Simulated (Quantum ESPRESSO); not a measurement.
# The band structure of ZrSeS

A single layer of ZrSeS with a hexagonal cell, 3.3 Å from its lowest to its highest nuclei, a = 3.640 Å in the plane. These bands were calculated in Quantum ESPRESSO with the PBE functional (a plane-wave cutoff of 1415 eV). Dots are the computed points. Zero is the top of the valence band.

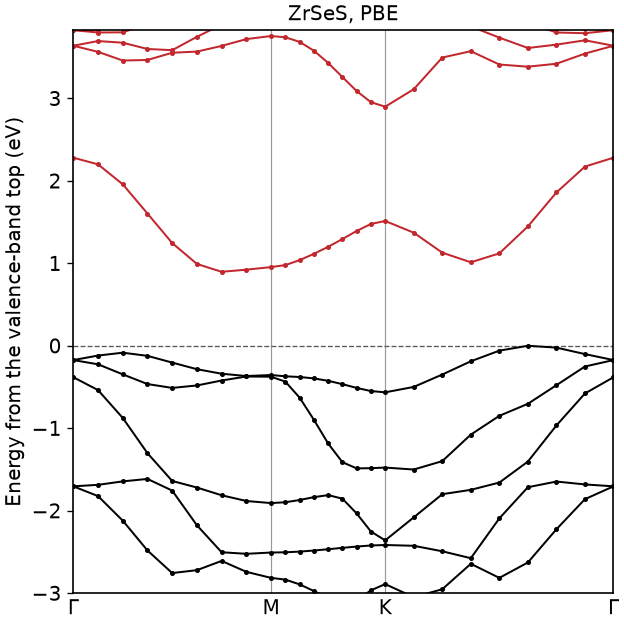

## Exercises

1. Where on the path is the highest filled state?
2. Where does the lowest empty state lie?
3. Is the gap on this path direct, and how large is it?

## Answers

1. Between Γ and K (about 37 % of the way from Γ).
2. Between M and Γ (about 25 % of the way from M).
3. Indirect, 0.90 eV; the smallest vertical gap is 1.18 eV.

PBE as a rule gives too small a gap, so the measured one is probably larger. Spin–orbit coupling isn't included.

Wall times in the study that this comes from, which may hold more runs than are used here (Quantum ESPRESSO's pw.x, PBE, ZrSeS, 3 atoms, cutoff 104 Ry), all on 4 MPI ranks of Arm Neoverse V2, shared host:

| run | k-mesh | wall time |
| --- | --- | --- |
| SCF | 9×9×1 | 30 s |
| bands at fixed density | – | 16 s |

Each time is that of one step. Some steps read the files of earlier runs, which need not all be listed here.

[This study's Quantum ESPRESSO runs used version 7.5.]
